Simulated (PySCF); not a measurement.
# Si₃H₇Br: core binding energies at several levels of theory

How much do the core binding energies of Si₃H₇Br (`[SiH3][SiH2][SiH2]Br`) depend on the level of theory, and what does each level cost?

Computed with PySCF 2.14.0, with density-fitted response routines of our own, on a single molecule in the gas phase. Atoms count from 0, in the outputs and in this text.

### 1 The molecule as given

11 atoms, charge 0, multiplicity 1; geometry from: GFN2-xTB. The atoms were then displaced at random by about 0.01 Å, so the start is not that level's minimum.

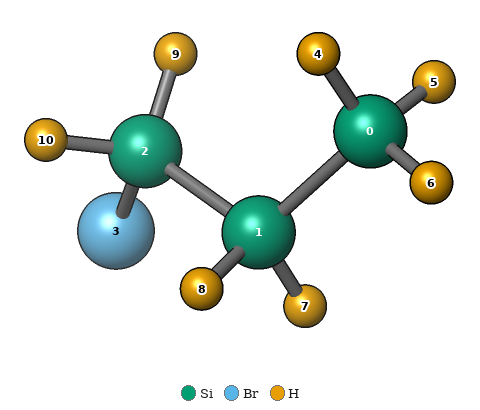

As it starts; silicon teal, bromine blue, hydrogen amber, atoms numbered.

### 2 Relaxing the molecule at PBE0-D3(BJ)/def2-SVP

What the job is given:

```
{"job": {"xc": "PBE0", "basis": "def2-SVP", "d3": "d3bj", "grid": 1, "shake": 0.01, "kind": "geom"}, "charge": 0, "multiplicity": 1}
Si    -1.935370    -0.163560     0.660360
Si    -0.137360    -0.531210    -0.713800
Si     1.757510     0.644060    -0.114170
Br     3.636800    -0.626740    -0.292630
H     -2.197930     1.296750     0.764210
H     -1.735220    -0.643970     2.006790
H     -3.170150    -0.750360     0.142520
H      0.240620    -1.947030    -0.777300
H     -0.404090    -0.159920    -2.094280
H      1.842950     1.053190     1.306500
H      2.140350     1.802960    -0.903860
```

Run with:

```console
> OMP_NUM_THREADS=1 python probes_run.py task.json out
```

The driver reads the jobs from task.json and runs them one after another.

Log:

```text
step   0  E = -3445.62021576  max force = 0.024262
step   1  E = -3445.62808999  max force = 0.004632
step   2  E = -3445.62862543  max force = 0.001803
step   3  E = -3445.62887032  max force = 0.001532
step   4  E = -3445.62895597  max force = 0.001792
step   5  E = -3445.62908207  max force = 0.000882
step   6  E = -3445.62912194  max force = 0.000356
step   7  E = -3445.62916833  max force = 0.000925
step   8  E = -3445.62921269  max force = 0.001317
step   9  E = -3445.62927245  max force = 0.001556
step  10  E = -3445.62933282  max force = 0.001582
step  11  E = -3445.62945833  max force = 0.001718
step  12  E = -3445.62954681  max force = 0.001821
step  13  E = -3445.62980361  max force = 0.001852
step  14  E = -3445.62993224  max force = 0.000988
step  15  E = -3445.62996944  max force = 0.000516
step  16  E = -3445.62999773  max force = 0.000637
step  17  E = -3445.63001439  max force = 0.000797
step  18  E = -3445.63002569  max force = 0.000533
step  19  E = -3445.63002945  max force = 0.000264
optimisation converged
```

Wall time 2.1 min (1 thread of Intel Xeon Platinum 8488C, shared host); peak memory 0.52 GiB.

Relaxation path:

```csv
step,energy from step 0 (eV),largest force component (eV/Å)
0,0.0000,1.2476
1,-0.2143,0.2382
2,-0.2288,0.0927
3,-0.2355,0.0788
4,-0.2378,0.0921
5,-0.2413,0.0454
6,-0.2423,0.0183
7,-0.2436,0.0476
8,-0.2448,0.0677
9,-0.2464,0.0800
10,-0.2481,0.0813
11,-0.2515,0.0883
12,-0.2539,0.0936
13,-0.2609,0.0952
14,-0.2644,0.0508
15,-0.2654,0.0265
16,-0.2662,0.0328
17,-0.2666,0.0410
18,-0.2669,0.0274
19,-0.2670,0.0136
```

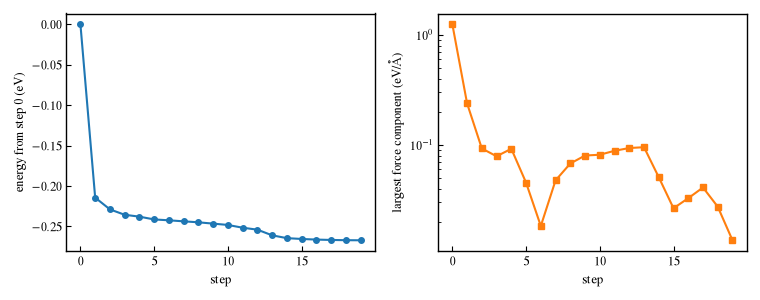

Energy and force, step by step.

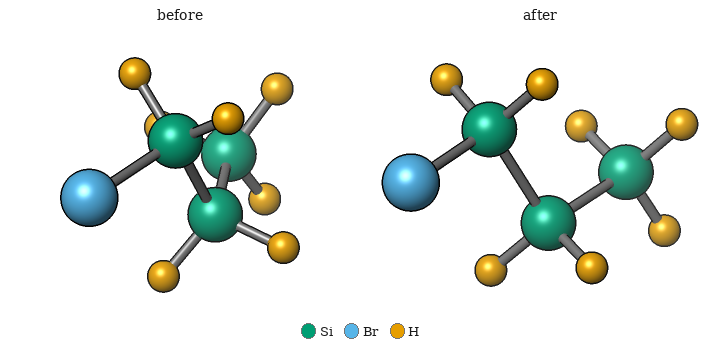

The geometry before (left) and after (right).

Distances of close pairs at the start and the end, largest changes first:

```csv
bond,before (Å),after (Å),change (Å)
Si0–Si1,2.293,2.346,+0.054
Si0–H5,1.444,1.495,+0.052
Si1–H8,1.454,1.496,+0.042
Si2–H10,1.454,1.493,+0.039
Si2–Br3,2.276,2.237,-0.039
Si0–H6,1.462,1.494,+0.032
Si1–Si2,2.309,2.341,+0.032
Si1–H7,1.467,1.496,+0.029
```

The next job starts from the end point, and lists it.

```csv
at the end point,value
point group (found at 0.08 Å tolerance),C1
"rotational constants (GHz, main isotopes)","7.790, 0.590, 0.560"
dipole moment (D),1.57
```

### 3 Core holes by ΔSCF: SCAN, X2C

What the job is given:

```
{"job": {"kind": "xps"}, "charge": 0, "multiplicity": 1}
Si    -1.997310     0.263378    -0.238627
Si     0.101246    -0.724075    -0.594350
Si     1.728811     0.362244     0.689773
Br     3.659411    -0.731837     0.406713
H     -1.933792     1.706972    -0.623325
H     -2.346024     0.167630     1.212294
H     -3.059632    -0.412480    -1.043280
H      0.084265    -2.165943    -0.197596
H      0.498307    -0.611300    -2.032182
H      1.393885     0.350113     2.144538
H      1.928812     1.776432     0.255987
```

Level: delta-SCF UKS SCAN, pcX-2 on the ionised atom, pcseg-1 elsewhere, spin-free X2C.

Log:

```text
ground state, core basis on atom 0 (Si), 158 functions
  cycle   1  E = -3473.06486970  |g| = 2.18e-01
  cycle   2  E = -3473.05930778  |g| = 2.40e-01
  cycle   3  E = -3473.07905227  |g| = 4.44e-02
  cycle   4  E = -3473.07983840  |g| = 1.06e-02
  cycle   5  E = -3473.07987327  |g| = 2.33e-03
  cycle   6  E = -3473.07987401  |g| = 7.02e-04
  cycle   7  E = -3473.07987729  |g| = 1.58e-04
  E(ground) = -3473.27886076 Eh
hole in Si 1s of atom 0
  cycle   1  E = -3404.14612494  |g| = 4.35e+00
  cycle   2  E = -3398.97475516  |g| = 2.96e+00
  cycle   3  E = -3382.14297214  |g| = 3.33e+00
  cycle   4  E = -3405.01038034  |g| = 5.10e-01
  cycle   5  E = -3405.12819197  |g| = 3.49e-01
  cycle   6  E = -3405.20998567  |g| = 9.82e-02
  cycle   7  E = -3405.21684579  |g| = 3.64e-02
  cycle   8  E = -3405.21774604  |g| = 8.59e-03
  cycle   9  E = -3405.21779438  |g| = 2.13e-03
  cycle  10  E = -3405.21779733  |g| = 5.80e-04
  cycle  11  E = -3405.21779783  |g| = 1.47e-04
  E(ion) = -3405.42410407 Eh   <S^2> = 0.7525   hole on atom = 1.000   binding energy = 1846.422 eV
hole in Si 2p of atom 0
  cycle   1  E = -3468.80423124  |g| = 1.23e+00
  cycle   2  E = -3464.40287813  |g| = 2.27e+00
  cycle   3  E = -3468.69627874  |g| = 7.09e-01
  cycle   4  E = -3469.13138499  |g| = 1.23e-01
  cycle   5  E = -3469.13691937  |g| = 4.54e-02
  cycle   6  E = -3469.13855230  |g| = 1.66e-02
  cycle   7  E = -3469.13872949  |g| = 4.19e-03
  cycle   8  E = -3469.13874142  |g| = 2.50e-03
  cycle   9  E = -3469.13874734  |g| = 5.27e-04
  cycle  10  E = -3469.13874843  |g| = 1.80e-04
  E(ion) = -3469.34887818 Eh   <S^2> = 0.7524   hole on atom = 1.002   binding energy = 106.940 eV
  2p3/2 = 106.730 eV   2p1/2 = 107.353 eV
ground state, core basis on atom 1 (Si), 158 functions
  cycle   1  E = -3473.07942478  |g| = 2.86e-01
  cycle   2  E = -3473.07952181  |g| = 2.82e-02
  cycle   3  E = -3473.07952959  |g| = 1.92e-02
  cycle   4  E = -3473.07962797  |g| = 4.42e-03
  cycle   5  E = -3473.07963127  |g| = 4.34e-04
  E(ground) = -3473.27841399 Eh
hole in Si 1s of atom 1
  cycle   1  E = -3404.14758728  |g| = 4.35e+00
  cycle   2  E = -3403.85677043  |g| = 2.28e+00
  cycle   3  E = -3404.54823769  |g| = 9.17e-01
  cycle   4  E = -3405.15676433  |g| = 3.15e-01
  cycle   5  E = -3405.22458304  |g| = 8.24e-02
  cycle   6  E = -3405.22735481  |g| = 5.02e-02
  cycle   7  E = -3405.22925398  |g| = 7.16e-03
  cycle   8  E = -3405.22929266  |g| = 2.33e-03
  cycle   9  E = -3405.22929386  |g| = 4.57e-04
  E(ion) = -3405.43531827 Eh   <S^2> = 0.7526   hole on atom = 1.000   binding energy = 1846.105 eV
hole in Si 2p of atom 1
  cycle   1  E = -3468.80479105  |g| = 1.24e+00
  cycle   2  E = -3468.49945700  |g| = 1.20e+00
  cycle   3  E = -3469.08586199  |g| = 2.76e-01
  cycle   4  E = -3469.14172307  |g| = 1.01e-01
  cycle   5  E = -3469.14770791  |g| = 4.36e-02
  cycle   6  E = -3469.14916910  |g| = 5.92e-03
  cycle   7  E = -3469.14919738  |g| = 1.83e-03
  cycle   8  E = -3469.14919809  |g| = 4.25e-04
  E(ion) = -3469.35913093 Eh   <S^2> = 0.7529   hole on atom = 1.002   binding energy = 106.649 eV
  2p3/2 = 106.438 eV   2p1/2 = 107.061 eV
ground state, core basis on atom 2 (Si), 158 functions
  cycle   1  E = -3473.08251454  |g| = 2.87e-01
  cycle   2  E = -3473.08256366  |g| = 3.60e-02
  cycle   3  E = -3473.08248385  |g| = 3.14e-02
  cycle   4  E = -3473.08272371  |g| = 7.81e-03
  cycle   5  E = -3473.08274837  |g| = 8.19e-04
  cycle   6  E = -3473.08274706  |g| = 1.17e-04
  E(ground) = -3473.28136661 Eh
hole in Si 1s of atom 2
  cycle   1  E = -3404.11817556  |g| = 4.35e+00
  cycle   2  E = -3403.60115062  |g| = 2.38e+00
  cycle   3  E = -3404.20969816  |g| = 1.10e+00
  cycle   4  E = -3405.07039372  |g| = 4.23e-01
  cycle   5  E = -3405.18343491  |g| = 1.26e-01
  cycle   6  E = -3405.19333340  |g| = 5.72e-02
  cycle   7  E = -3405.19594656  |g| = 1.09e-02
  cycle   8  E = -3405.19602765  |g| = 2.58e-03
  cycle   9  E = -3405.19603308  |g| = 8.75e-04
  cycle  10  E = -3405.19603414  |g| = 3.91e-04
  E(ion) = -3405.40001102 Eh   <S^2> = 0.7528   hole on atom = 1.000   binding energy = 1847.146 eV
hole in Si 2p of atom 2
  cycle   1  E = -3468.77746623  |g| = 1.24e+00
  cycle   2  E = -3468.20037573  |g| = 1.40e+00
  cycle   3  E = -3468.99070527  |g| = 4.03e-01
  cycle   4  E = -3469.10692436  |g| = 1.32e-01
  cycle   5  E = -3469.11762837  |g| = 4.38e-02
  cycle   6  E = -3469.11924452  |g| = 9.86e-03
  cycle   7  E = -3469.11931074  |g| = 2.97e-03
  cycle   8  E = -3469.11931860  |g| = 7.27e-04
  cycle   9  E = -3469.11931974  |g| = 3.00e-04
  E(ion) = -3469.32673321 Eh   <S^2> = 0.7524   hole on atom = 1.002   binding energy = 107.611 eV
  2p3/2 = 107.344 eV   2p1/2 = 107.971 eV
```

Run time: 28 s. Hardware: 1 thread of Intel Xeon Platinum 8488C, shared host; peak memory 0.54 GiB.

Binding energies by hole, beside the orbital energy of the ground state; the difference holds orbital relaxation and, for a density functional, its self-interaction error:

```csv
hole,stands for,environment,ΔSCF (eV; 2p as the shell's mean),−ε (eV),⟨S²⟩
Si1s on Si0,Si0,"silicon bonded to Si, 3 H",1846.42,1793.6,0.753
Si2p on Si0,Si0,"silicon bonded to Si, 3 H",106.94,96.4,0.752
Si1s on Si1,Si1,"silicon bonded to 2 Si, 2 H",1846.10,1793.5,0.753
Si2p on Si1,Si1,"silicon bonded to 2 Si, 2 H",106.65,96.4,0.753
Si1s on Si2,Si2,"silicon bonded to Br, Si, 2 H",1847.15,1794.4,0.753
Si2p on Si2,Si2,"silicon bonded to Br, Si, 2 H",107.55,97.2,0.752
```

With the spin-orbit splitting: Si0 2p3/2 106.73, 2p1/2 107.35 eV; Si1 2p3/2 106.44, 2p1/2 107.06 eV; Si2 2p3/2 107.34, 2p1/2 107.97 eV. The table gives each 2p level as the mean over the whole 2p shell (two parts 2p3/2, one part 2p1/2), which differs a little from the single hole in the log.

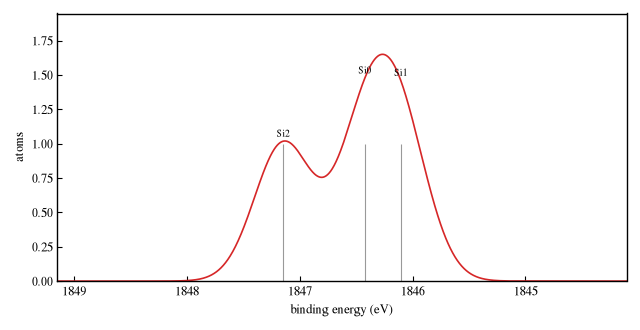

The Si1s photoelectron lines, weighted by the number of atoms. Lines are broadened to a width of 0.60 eV (Gaussian).

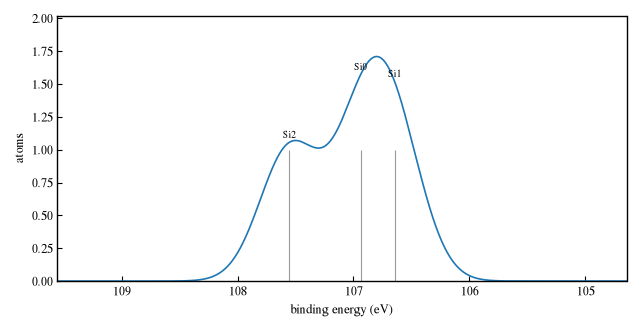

The Si2p photoelectron lines, weighted by the number of atoms. Lines are broadened to a width of 0.60 eV (Gaussian).

### 4 X-ray photoelectron lines: B3LYP, X2C

The job, as its differences from that of step 3:

```diff
@@ -1,2 +1,2 @@
-{"job": {"kind": "xps"}, "charge": 0, "multiplicity": 1}
+{"job": {"kind": "xps", "xc": "B3LYP"}, "charge": 0, "multiplicity": 1}
 Si    -1.997310     0.263378    -0.238627
```

Method: delta-SCF UKS B3LYP, pcX-2 on the ionised atom, pcseg-1 elsewhere, spin-free X2C.

Log:

```text
ground state, core basis on atom 0 (Si), 158 functions
  cycle   1  E = -3473.16136560  |g| = 2.40e-01
  cycle   2  E = -3473.15489030  |g| = 2.73e-01
  cycle   3  E = -3473.18015335  |g| = 2.62e-02
  cycle   4  E = -3473.18040184  |g| = 7.99e-03
  cycle   5  E = -3473.18042347  |g| = 1.63e-03
  cycle   6  E = -3473.18042586  |g| = 3.30e-04
  E(ground) = -3473.18457855 Eh
hole in Si 1s of atom 0
  cycle   1  E = -3404.28560633  |g| = 4.39e+00
  cycle   2  E = -3401.95994923  |g| = 2.74e+00
  cycle   3  E = -3394.52619713  |g| = 2.54e+00
  cycle   4  E = -3405.22870162  |g| = 4.02e-01
  cycle   5  E = -3405.24342494  |g| = 4.27e-01
  cycle   6  E = -3405.37522219  |g| = 5.57e-02
  cycle   7  E = -3405.37682433  |g| = 1.79e-02
  cycle   8  E = -3405.37701192  |g| = 3.48e-03
  cycle   9  E = -3405.37702118  |g| = 7.56e-04
  cycle  10  E = -3405.37702271  |g| = 2.97e-04
  E(ion) = -3405.38115514 Eh   <S^2> = 0.7519   hole on atom = 1.000   binding energy = 1845.025 eV
hole in Si 2p of atom 0
  cycle   1  E = -3468.91322077  |g| = 1.22e+00
  cycle   2  E = -3468.82622121  |g| = 1.04e+00
  cycle   3  E = -3469.22643409  |g| = 1.83e-01
  cycle   4  E = -3469.25097543  |g| = 6.60e-02
  cycle   5  E = -3469.25372696  |g| = 1.92e-02
  cycle   6  E = -3469.25396601  |g| = 4.37e-03
  cycle   7  E = -3469.25397895  |g| = 1.00e-03
  cycle   8  E = -3469.25398077  |g| = 2.36e-04
  E(ion) = -3469.25811528 Eh   <S^2> = 0.7529   hole on atom = 1.002   binding energy = 106.845 eV
  2p3/2 = 106.633 eV   2p1/2 = 107.251 eV
ground state, core basis on atom 1 (Si), 158 functions
  cycle   1  E = -3473.17931147  |g| = 1.61e-01
  cycle   2  E = -3473.17938500  |g| = 2.84e-02
  cycle   3  E = -3473.17941930  |g| = 1.66e-02
  cycle   4  E = -3473.17947207  |g| = 2.65e-03
  cycle   5  E = -3473.17947450  |g| = 3.29e-04
  E(ground) = -3473.18362129 Eh
hole in Si 1s of atom 1
  cycle   1  E = -3404.28662794  |g| = 4.39e+00
  cycle   2  E = -3404.48929436  |g| = 2.07e+00
  cycle   3  E = -3405.10834501  |g| = 6.56e-01
  cycle   4  E = -3405.34840587  |g| = 2.40e-01
  cycle   5  E = -3405.38742003  |g| = 5.27e-02
  cycle   6  E = -3405.38901120  |g| = 1.83e-02
  cycle   7  E = -3405.38925627  |g| = 2.14e-03
  cycle   8  E = -3405.38925827  |g| = 3.59e-04
  E(ion) = -3405.39339587 Eh   <S^2> = 0.7519   hole on atom = 1.000   binding energy = 1844.666 eV
hole in Si 2p of atom 1
  cycle   1  E = -3468.91367745  |g| = 1.23e+00
  cycle   2  E = -3468.82405105  |g| = 1.07e+00
  cycle   3  E = -3469.23905880  |g| = 1.80e-01
  cycle   4  E = -3469.26050539  |g| = 7.27e-02
  cycle   5  E = -3469.26375924  |g| = 2.61e-02
  cycle   6  E = -3469.26424602  |g| = 1.76e-03
  cycle   7  E = -3469.26424864  |g| = 7.07e-04
  cycle   8  E = -3469.26424922  |g| = 1.75e-04
  E(ion) = -3469.26837552 Eh   <S^2> = 0.7531   hole on atom = 1.002   binding energy = 106.539 eV
  2p3/2 = 106.324 eV   2p1/2 = 106.943 eV
ground state, core basis on atom 2 (Si), 158 functions
  cycle   1  E = -3473.18272239  |g| = 1.64e-01
  cycle   2  E = -3473.18277980  |g| = 3.51e-02
  cycle   3  E = -3473.18279519  |g| = 2.41e-02
  cycle   4  E = -3473.18292353  |g| = 5.29e-03
  cycle   5  E = -3473.18293292  |g| = 3.26e-04
  E(ground) = -3473.18665281 Eh
hole in Si 1s of atom 2
  cycle   1  E = -3404.25689691  |g| = 4.39e+00
  cycle   2  E = -3404.17629048  |g| = 2.21e+00
  cycle   3  E = -3404.79164177  |g| = 8.89e-01
  cycle   4  E = -3405.26789802  |g| = 3.57e-01
  cycle   5  E = -3405.35176008  |g| = 6.60e-02
  cycle   6  E = -3405.35419006  |g| = 2.54e-02
  cycle   7  E = -3405.35466053  |g| = 4.20e-03
  cycle   8  E = -3405.35467462  |g| = 5.87e-04
  cycle   9  E = -3405.35467322  |g| = 1.82e-04
  E(ion) = -3405.35839033 Eh   <S^2> = 0.7520   hole on atom = 1.000   binding energy = 1845.701 eV
hole in Si 2p of atom 2
  cycle   1  E = -3468.88601647  |g| = 1.23e+00
  cycle   2  E = -3468.59841486  |g| = 1.23e+00
  cycle   3  E = -3469.15947780  |g| = 3.15e-01
  cycle   4  E = -3469.22667989  |g| = 9.20e-02
  cycle   5  E = -3469.23199795  |g| = 2.25e-02
  cycle   6  E = -3469.23236649  |g| = 3.57e-03
  cycle   7  E = -3469.23237713  |g| = 8.52e-04
  cycle   8  E = -3469.23237932  |g| = 2.67e-04
  E(ion) = -3469.23607570 Eh   <S^2> = 0.7531   hole on atom = 1.002   binding energy = 107.501 eV
  2p3/2 = 107.230 eV   2p1/2 = 107.853 eV
```

Wall time 63 s (1 thread of Intel Xeon Platinum 8488C, shared host); peak memory 0.68 GiB.

Binding energies by hole, beside the orbital energy of the ground state; the difference holds orbital relaxation and, for a density functional, its self-interaction error:

```csv
hole,stands for,environment,ΔSCF (eV; 2p as the shell's mean),−ε (eV),⟨S²⟩
Si1s on Si0,Si0,"silicon bonded to Si, 3 H",1845.03,1803.1,0.752
Si2p on Si0,Si0,"silicon bonded to Si, 3 H",106.84,99.0,0.753
Si1s on Si1,Si1,"silicon bonded to 2 Si, 2 H",1844.67,1803.0,0.752
Si2p on Si1,Si1,"silicon bonded to 2 Si, 2 H",106.53,99.0,0.753
Si1s on Si2,Si2,"silicon bonded to Br, Si, 2 H",1845.70,1803.9,0.752
Si2p on Si2,Si2,"silicon bonded to Br, Si, 2 H",107.44,99.8,0.753
```

With the spin-orbit splitting: Si0 2p3/2 106.63, 2p1/2 107.25 eV; Si1 2p3/2 106.32, 2p1/2 106.94 eV; Si2 2p3/2 107.23, 2p1/2 107.85 eV. The table gives each 2p level as the mean over the whole 2p shell (two parts 2p3/2, one part 2p1/2), which differs a little from the single hole in the log.

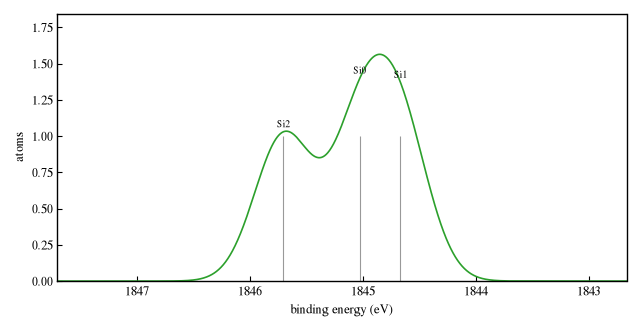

The Si1s photoelectron lines, weighted by the number of atoms. Lines are broadened to a width of 0.60 eV (Gaussian).

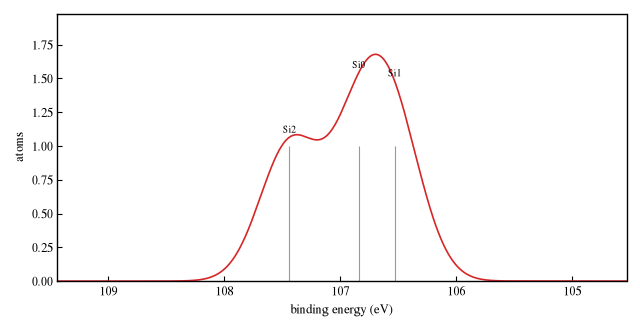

The Si2p photoelectron lines, weighted by the number of atoms. Lines are broadened to a width of 0.60 eV (Gaussian).

(Continued in part 2 of 4.)
